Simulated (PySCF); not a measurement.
## Geometry relaxation of C$_{5}$H$_{10}$BCl$_{2}$NSi$_{2}$

System: C$_{5}$H$_{10}$BCl$_{2}$NSi$_{2}$, SMILES [SiH3][SiH2][B-](Cl)(Cl)[n+]1ccccc1.
Method: PBE0-D3(BJ)/ma-def2-SVP geometry optimisation, gas phase (PySCF 2.14.0).

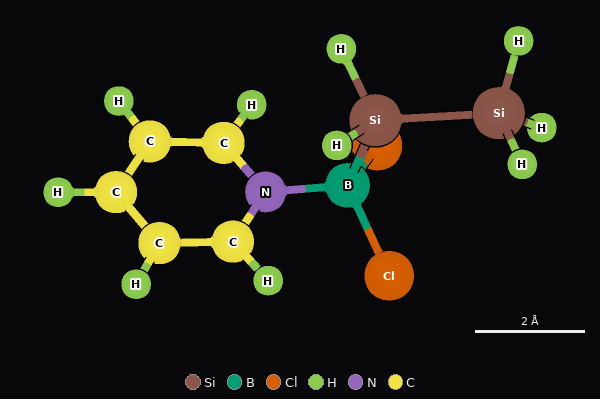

The structure as given in the input (ball-and-stick view, seen at a tilt).

The input
```
{"job": {"xc": "PBE0", "basis": "ma-def2-SVP", "d3": "d3bj", "grid": 1, "kind": "geom"}, "charge": 0, "multiplicity": 1}
Si    -1.551302    -0.479723    -0.115038
Si     0.468768     0.507765    -0.664074
B      1.984815    -0.020396     0.552880
Cl     2.112468    -1.867203     0.644800
Cl     1.717833     0.676821     2.246398
H     -2.660625     0.429196    -0.416086
H     -1.780139    -1.697143    -0.896878
H     -1.659202    -0.842877     1.297372
H      0.868082     0.194057    -2.055187
H      0.399576     1.983770    -0.709619
N      3.258546     0.556652    -0.053986
C      3.935450    -0.119513    -1.002881
C      4.981599     0.436480    -1.699862
C      5.375312     1.740434    -1.426527
C      4.683913     2.430592    -0.438694
C      3.646974     1.816924     0.222949
H      3.608070    -1.131707    -1.181541
H      5.489920    -0.151926    -2.446683
H      6.193854     2.198422    -1.957454
H      4.953205     3.440913    -0.175962
H      3.094001     2.317217     1.002487
```

The first line tells a small driver script what to run in PySCF; the rest is the geometry in Å.

Run on 1 CPU thread, shared host.

Launch command:
```bash
OMP_NUM_THREADS=1 python <driver script> task.json out
```

Log
```
step   0  E = -1774.13229436  max force = 0.023301
step   1  E = -1774.13798520  max force = 0.007023
step   2  E = -1774.13828437  max force = 0.001617
step   3  E = -1774.13839200  max force = 0.000980
step   4  E = -1774.13851393  max force = 0.000960
step   5  E = -1774.13857584  max force = 0.001157
step   6  E = -1774.13865196  max force = 0.000532
step   7  E = -1774.13877094  max force = 0.000674
step   8  E = -1774.13884684  max force = 0.000657
step   9  E = -1774.13886972  max force = 0.000314
step  10  E = -1774.13888326  max force = 0.000217
optimisation converged
```

Trajectory as extended XYZ (Å, eV, eV/Å), 5 of the 11 frames kept, from step=0 to step=10
```
21
Properties=species:S:1:pos:R:3:forces:R:3 step=0 energy=-48276.59871
Si   -1.5513   -0.4797   -0.1150    0.0443   0.0827  -0.0907
Si    0.4688    0.5078   -0.6641    0.1189   0.0305  -0.0087
B     1.9848   -0.0204    0.5529   -0.7657  -0.5977   0.7415
Cl    2.1125   -1.8672    0.6448   -0.0088  -0.1806  -0.0136
Cl    1.7178    0.6768    2.2464   -0.0408   0.0790   0.1599
H    -2.6606    0.4292   -0.4161   -0.4587   0.4229  -0.1498
H    -1.7801   -1.6971   -0.8969    0.0044  -0.5054  -0.3621
H    -1.6592   -0.8429    1.2974    0.0903  -0.0877   0.6205
H     0.8681    0.1941   -2.0552    0.0175  -0.3044  -0.4591
H     0.3996    1.9838   -0.7096   -0.1872   0.5095   0.1414
N     3.2586    0.5566   -0.0540    1.1982   0.5906  -0.6368
C     3.9354   -0.1195   -1.0029   -0.1492  -0.0479   0.1518
C     4.9816    0.4365   -1.6999    0.1873   0.3325   0.0104
C     5.3753    1.7404   -1.4265   -0.3541  -0.2051   0.2489
C     4.6839    2.4306   -0.4387    0.2566  -0.1017  -0.2705
C     3.6470    1.8169    0.2230   -0.1507  -0.1620   0.0919
H     3.6081   -1.1317   -1.1815   -0.1858  -0.3849  -0.0448
H     5.4899   -0.1519   -2.4467    0.1838  -0.2995  -0.3201
H     6.1939    2.1984   -1.9574    0.3917   0.2255  -0.2637
H     4.9532    3.4409   -0.1760    0.0741   0.4451   0.1542
H     3.0940    2.3172    1.0025   -0.2660   0.1584   0.2993
21
Properties=species:S:1:pos:R:3:forces:R:3 step=2 energy=-48276.76171
Si   -1.6107   -0.4867   -0.0688   -0.0017   0.0283  -0.0306
Si    0.4051    0.5426   -0.6983    0.0276  -0.0257   0.0429
B     1.9449   -0.0333    0.5232   -0.0209   0.0469  -0.0832
Cl    2.0717   -1.8822    0.5578    0.0168   0.0183   0.0004
Cl    1.7139    0.6500    2.2279    0.0223  -0.0074  -0.0066
H    -2.7678    0.4082   -0.3977   -0.0040  -0.0466   0.0078
H    -1.7843   -1.7710   -0.8189   -0.0010   0.0202   0.0233
H    -1.6387   -0.7805    1.3973    0.0114   0.0254  -0.0264
H     0.7145    0.1698   -2.1255   -0.0200   0.0081   0.0139
H     0.2536    2.0406   -0.6820   -0.0084  -0.0253   0.0022
N     3.2934    0.5722   -0.1036    0.0414  -0.0035   0.0137
C     3.9719   -0.1143   -1.0429   -0.0516   0.0005   0.0451
C     5.0545    0.4368   -1.7083    0.0214   0.0040  -0.0110
C     5.4577    1.7331   -1.3969   -0.0113  -0.0017  -0.0026
C     4.7528    2.4334   -0.4206    0.0188   0.0146  -0.0065
C     3.6795    1.8245    0.2082   -0.0425  -0.0507   0.0071
H     3.6115   -1.1257   -1.2368    0.0095   0.0160  -0.0012
H     5.5738   -0.1586   -2.4611   -0.0079   0.0124   0.0137
H     6.3074    2.1913   -1.9088   -0.0093  -0.0074   0.0121
H     5.0284    3.4501   -0.1356   -0.0039  -0.0204  -0.0019
H     3.0922    2.3174    0.9845    0.0133  -0.0059  -0.0122
21
Properties=species:S:1:pos:R:3:forces:R:3 step=5 energy=-48276.76964
Si   -1.6063   -0.4611    0.0892    0.0021  -0.0082   0.0178
Si    0.3348    0.6146   -0.6649   -0.0263   0.0098  -0.0201
B     1.9396   -0.0473    0.4120    0.0050  -0.0519   0.0595
Cl    2.0239   -1.8991    0.3241   -0.0054  -0.0049  -0.0042
Cl    1.8044    0.5148    2.1739   -0.0088   0.0026   0.0026
H    -2.8452    0.2620   -0.3382   -0.0040   0.0216  -0.0205
H    -1.6707   -1.8483   -0.4633    0.0070  -0.0184  -0.0013
H    -1.6004   -0.5368    1.5807   -0.0096  -0.0014   0.0206
H     0.5097    0.3284   -2.1315    0.0092  -0.0049  -0.0133
H     0.1759    2.1047   -0.5437    0.0079   0.0162   0.0079
N     3.2874    0.5573   -0.2026   -0.0041   0.0237  -0.0326
C     3.9658   -0.1071   -1.1545    0.0313  -0.0037  -0.0215
C     5.0766    0.4422   -1.7755   -0.0132   0.0047   0.0094
C     5.5034    1.7142   -1.4057   -0.0028  -0.0060   0.0098
C     4.7907    2.3962   -0.4222   -0.0097  -0.0113  -0.0055
C     3.6901    1.7895    0.1591    0.0233   0.0258  -0.0008
H     3.5898   -1.1020   -1.3935   -0.0058  -0.0115  -0.0003
H     5.5996   -0.1376   -2.5365    0.0034  -0.0064  -0.0126
H     6.3798    2.1667   -1.8743    0.0062   0.0094  -0.0114
H     5.0827    3.3937   -0.0931    0.0019   0.0130   0.0046
H     3.1001    2.2680    0.9410   -0.0075   0.0018   0.0117
21
Properties=species:S:1:pos:R:3:forces:R:3 step=8 energy=-48276.77701
Si   -1.5871   -0.4305    0.3073   -0.0008   0.0019  -0.0008
Si    0.3564    0.5777   -0.5255    0.0121  -0.0052   0.0037
B     2.0217   -0.1650    0.4033    0.0088   0.0271  -0.0338
Cl    2.1170   -2.0007    0.1784    0.0033   0.0005   0.0031
Cl    2.0068    0.2801    2.2027    0.0026  -0.0001  -0.0024
H    -2.8084    0.1733   -0.3172    0.0084  -0.0088   0.0077
H    -1.5777   -1.8939   -0.0009   -0.0069   0.0081   0.0032
H    -1.6785   -0.2496    1.7888    0.0007   0.0013  -0.0120
H     0.4290    0.3495   -2.0125   -0.0044   0.0002   0.0143
H     0.2680    2.0683   -0.3304   -0.0009  -0.0093  -0.0104
N     3.3139    0.5106   -0.2705   -0.0146  -0.0138   0.0298
C     3.9563   -0.0888   -1.2884   -0.0174  -0.0023   0.0095
C     5.0044    0.5291   -1.9525    0.0059  -0.0054  -0.0111
C     5.4053    1.8013   -1.5560    0.0150   0.0036  -0.0070
C     4.7324    2.4141   -0.5011    0.0018   0.0137   0.0054
C     3.6938    1.7421    0.1201   -0.0072  -0.0112   0.0029
H     3.6014   -1.0878   -1.5451    0.0054   0.0070   0.0000
H     5.4995    0.0015   -2.7690   -0.0041   0.0074   0.0050
H     6.2317    2.3081   -2.0599   -0.0113  -0.0028   0.0033
H     5.0083    3.4088   -0.1478   -0.0032  -0.0081  -0.0046
H     3.1360    2.1643    0.9571    0.0069  -0.0039  -0.0059
21
Properties=species:S:1:pos:R:3:forces:R:3 step=10 energy=-48276.77801
Si   -1.5668   -0.4461    0.3744    0.0029  -0.0030  -0.0034
Si    0.3753    0.5174   -0.5105   -0.0041   0.0033  -0.0024
B     2.0570   -0.1905    0.4120   -0.0028  -0.0051   0.0112
Cl    2.1906   -2.0244    0.1924    0.0004  -0.0006   0.0020
Cl    2.0425    0.2589    2.2106   -0.0004   0.0017  -0.0024
H    -2.7834    0.1344   -0.2783   -0.0069   0.0001   0.0006
H    -1.5688   -1.9217    0.1354    0.0012  -0.0039   0.0019
H    -1.6601   -0.1951    1.8448    0.0055   0.0036   0.0019
H     0.4258    0.2428   -1.9894    0.0000  -0.0055  -0.0037
H     0.2937    2.0137   -0.3667   -0.0043   0.0042   0.0011
N     3.3258    0.5098   -0.2731    0.0110   0.0101  -0.0093
C     3.9463   -0.0647   -1.3190    0.0029   0.0014  -0.0018
C     4.9623    0.5798   -2.0072   -0.0014   0.0047   0.0050
C     5.3545    1.8536   -1.6060   -0.0090  -0.0034   0.0039
C     4.7068    2.4393   -0.5206   -0.0010  -0.0060  -0.0050
C     3.6998    1.7408    0.1238    0.0017   0.0002  -0.0001
H     3.5996   -1.0651   -1.5801   -0.0021  -0.0022  -0.0007
H     5.4387    0.0732   -2.8474    0.0005  -0.0029  -0.0025
H     6.1525    2.3830   -2.1311    0.0054   0.0009  -0.0013
H     4.9763    3.4336   -0.1626    0.0022   0.0022   0.0026
H     3.1623    2.1421    0.9836   -0.0018   0.0002   0.0024
```

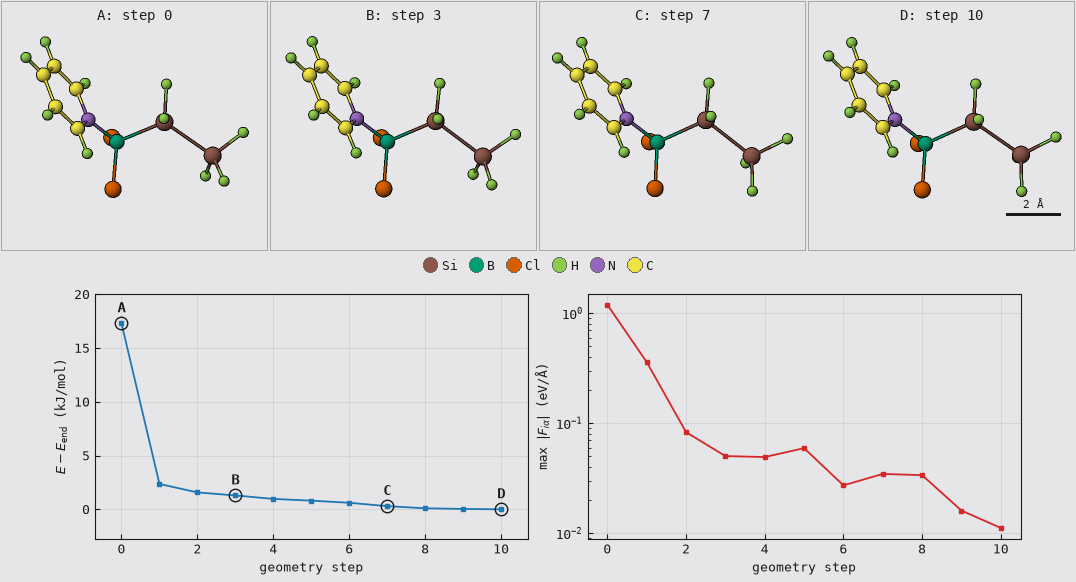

Frames of the relaxation (ball-and-stick view, seen at a tilt) above the curves, on which the letters mark them (steps are counted from 0).

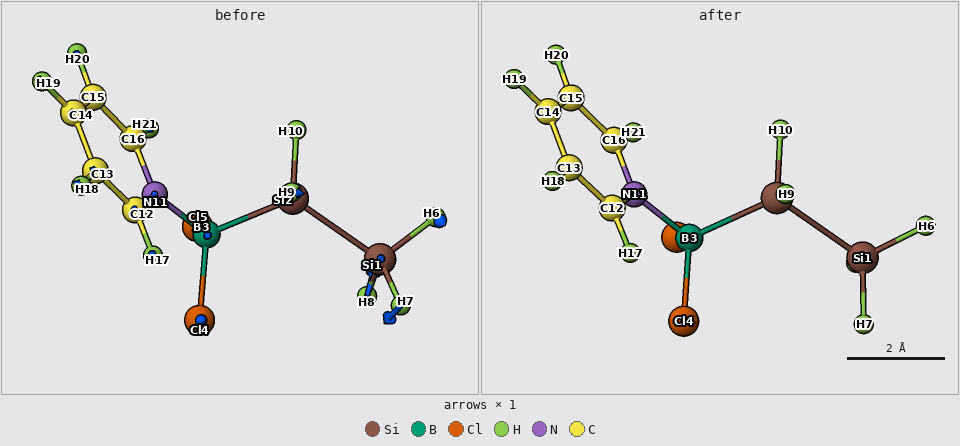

Before (left) and after (right) the relaxation, at one scale (ball-and-stick view, seen at a tilt). The blue arrows give the displacements, at true length. The atom that moves furthest after the best rigid fit is H8 (0.83 Å). Largest moves by element: H 0.83 Å, Cl 0.33 Å, B 0.18 Å, Si 0.17 Å, C 0.15 Å, N 0.12 Å. Among the contacts that change: B3–N11 1.524 → 1.603 Å, Si1–H6 1.465 → 1.498 Å, Si2–B3 2.015 → 2.045 Å, Si1–H7 1.465 → 1.495 Å. Among the angles that change: H9–Si2–H10 101.3° → 106.1°, Si1–Si2–H10 113.1° → 109.1°, Si2–Si1–H8 113.5° → 110.8°. Over 10 geometry steps the energy falls by 17.3 kJ/mol. The largest force component goes from 1.2 to 0.011 eV/Å. (Atoms are counted from 1 in the order of the input.)

Key numbers

- outcome: converged
- total energy: −1774.138883 hartree
- dipole moment: 8.61 D
- point group: C1
- wall time: 9.3 min
- peak memory: 1.7 GiB

Hardware used: one thread of Arm Neoverse V1. The machine was shared with other jobs.
